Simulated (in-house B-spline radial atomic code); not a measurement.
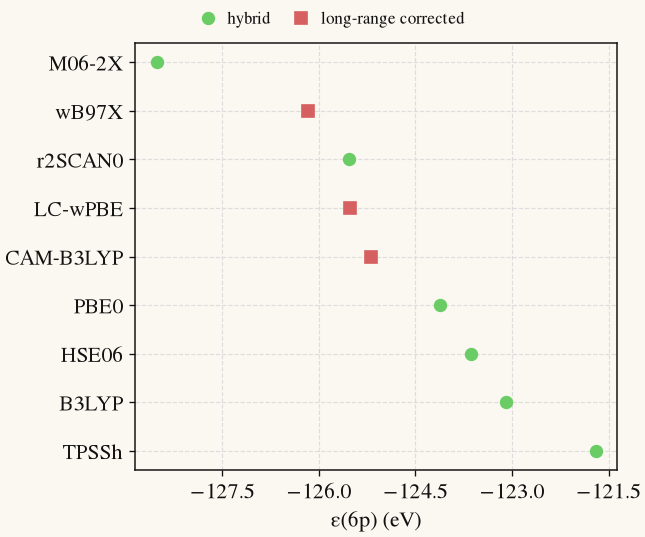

System: Lv⁴⁺ (Z = 116, 112 electrons), configuration [Rn] 5f14 6d10 7s2. All runs are non-relativistic, spin-polarised and spherical, computed with an in-house B-spline radial code. The plot shows the eigenvalue (eV) of the 6p orbital by 9 methods.

Rank the methods.

The deepest is M06-2X (−128.5) and the shallowest TPSSh (−121.7), a spread of 6.82 eV. In order (eV): M06-2X (−128.5), wB97X (−126.2), r2SCAN0 (−125.5), LC-wPBE (−125.5), CAM-B3LYP (−125.2), PBE0 (−124.1), HSE06 (−123.6), B3LYP (−123.1), TPSSh (−121.7).

Timing: 9 timed runs behind this needed 0.87 to 4.9 s of wall time each (median 1.2 s), on one thread (processor not recorded).
